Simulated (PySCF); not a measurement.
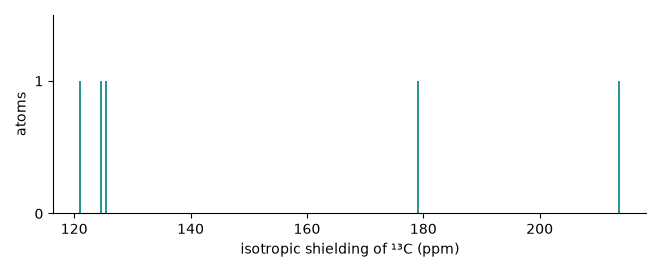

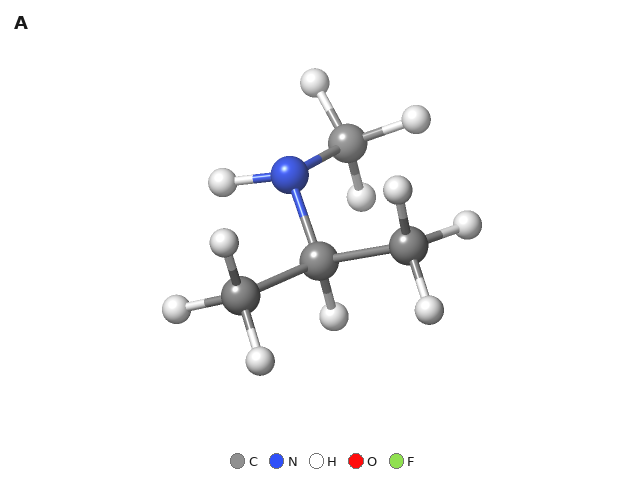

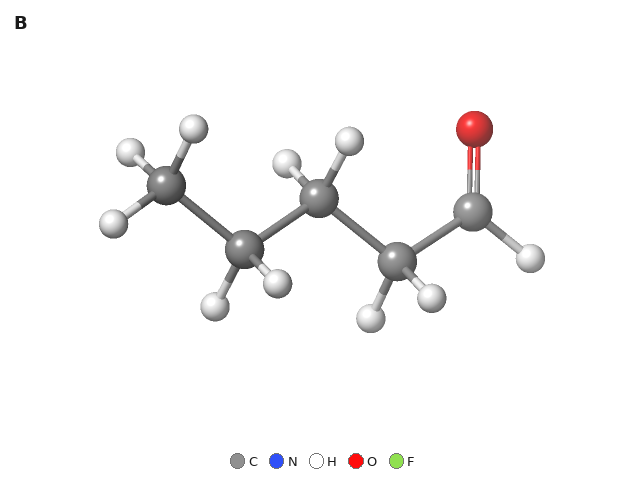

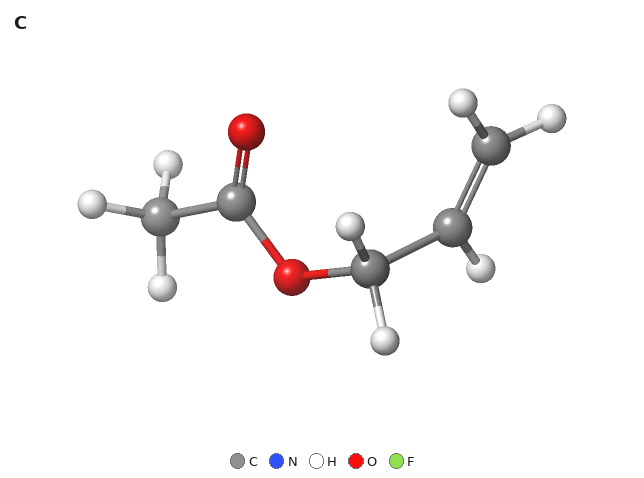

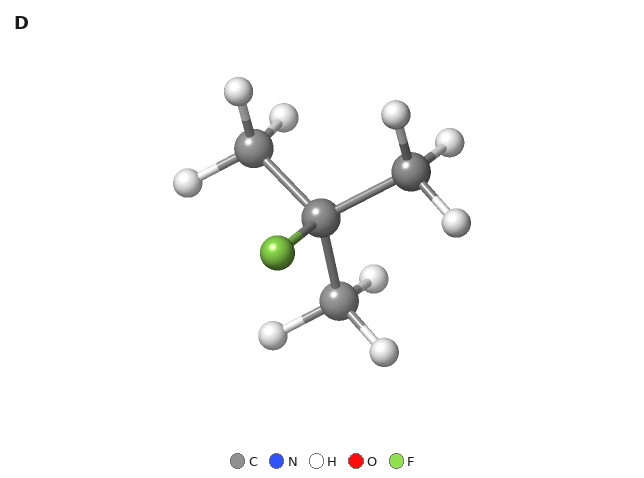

The sticks are computed shieldings of one of the molecules, for one fixed geometry (PBE0-D3(BJ)/def2-SVP) with near-equal lines merged to their mean. Low shielding means a high chemical shift. Method: GIAO PBE0/STO-3G NMR shielding, non-relativistic, gas phase (PySCF 2.14.0).

Which molecule gives this pattern?

C, `C=CCOC(C)=O`. Its 5 C atoms give lines at 121.0, 124.6, 125.4, 179.1, 213.7 ppm.

Cost: 4 timed runs behind this (PBE0/STO-3G NMR shielding; inputs of 14 to 16 atoms) took 2.7 to 4 s of wall time each, on one thread (processor not recorded).
